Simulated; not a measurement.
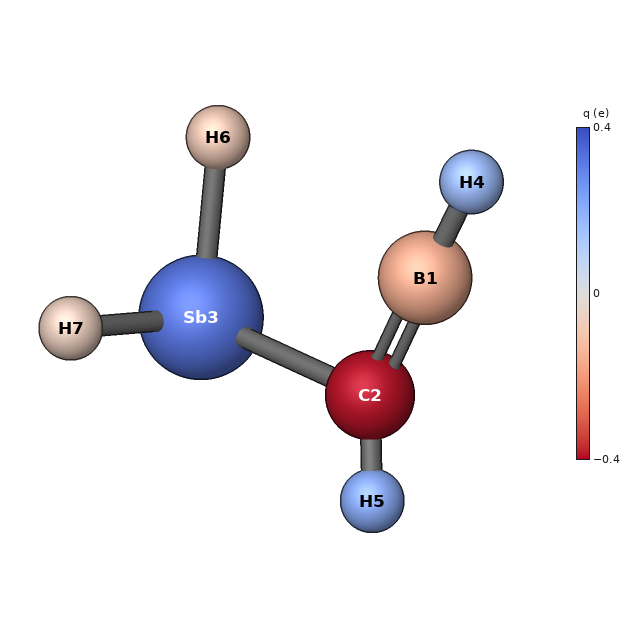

Atoms are coloured by their Mulliken charges. Geometry: atoms displaced at random (about 0.07 Å) from a stationary point of GFN2-xTB. Level of theory: RKS ωB97M-V/def2-TZVPP, core potentials on Sb.

List the Mulliken charges.

```json
{"atom": "B1", "value (e)": "−0.15"}
{"atom": "C2", "value (e)": "−0.39"}
{"atom": "Sb3", "value (e)": "0.32"}
{"atom": "H4", "value (e)": "0.15"}
{"atom": "H5", "value (e)": "0.20"}
{"atom": "H6", "value (e)": "−0.08"}
{"atom": "H7", "value (e)": "−0.06"}
```

Mulliken values depend strongly on the basis set and can even reverse the polarity of a bond.

Timing: the wB97M-V/def2-TZVPP run behind this (7 atoms in its input) took 6 s of wall time on 4 threads (processor not recorded). The program was a development build.
